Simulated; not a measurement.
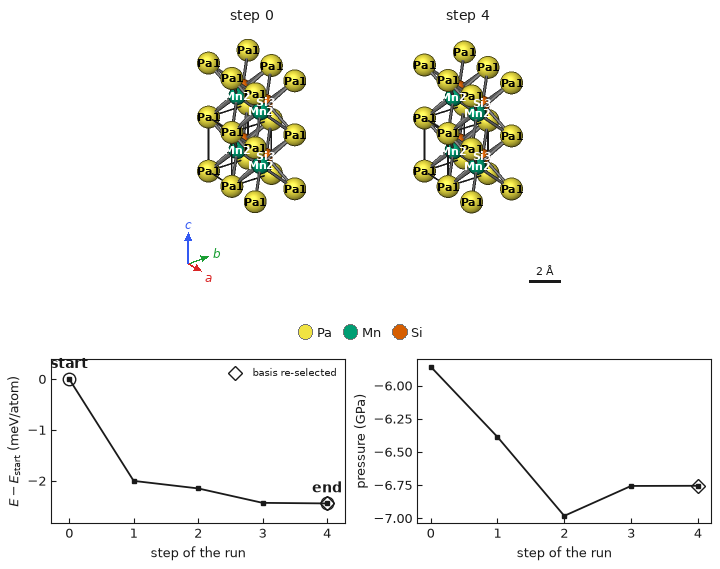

First and last geometry of a relaxation of solid PaMnSi (built on the BaPtSb type) (coarse preliminary run), with the history of the run. The picture is a ball-and-stick view of the cell of the calculation, repeated 2 × 1 × 2 with one cell outlined, seen slightly off an axis.

Case: volume 17.630 Å^3/atom.

Theory: DFT LDA, scalar-relativistic, plane waves, PAW. (plane-wave cutoff 420 eV; k-point mesh 6 × 6 × 4; occupations gaussian; smearing width 0.05 eV; collinear spin; cell relaxed at fixed volume; force threshold 0.04 eV/Å; at most 40 steps)

### What do the curves and the structures tell?

It converged. Over 3 accepted moves (4 points after the start) the energy falls by 2.4 meV per atom. All forces vanish by symmetry, so only the cell relaxes. The pressure goes from −5.86 to −6.76 GPa. At 1 point the geometry stayed and the basis and grid were re-selected for the new cell (energy shift of less than 0.05 meV per atom at most each time). No atom moves by more than 0.005 Å relative to the cell. The drawn cell changes at constant volume: a = b 4.111 → 4.148 Å (+0.9 %), c 3.613 → 3.549 Å (−1.8 %). Among the contacts that change: Pa1–Pa1 3.613 → 3.549 Å, Mn2–Si3 2.374 → 2.395 Å. The space group stays P-6m2 (No. 187). The run took about 70 core-seconds on a shared host.

Limits of the set-up: the k-point mesh is coarse for a cell with partly filled bands.
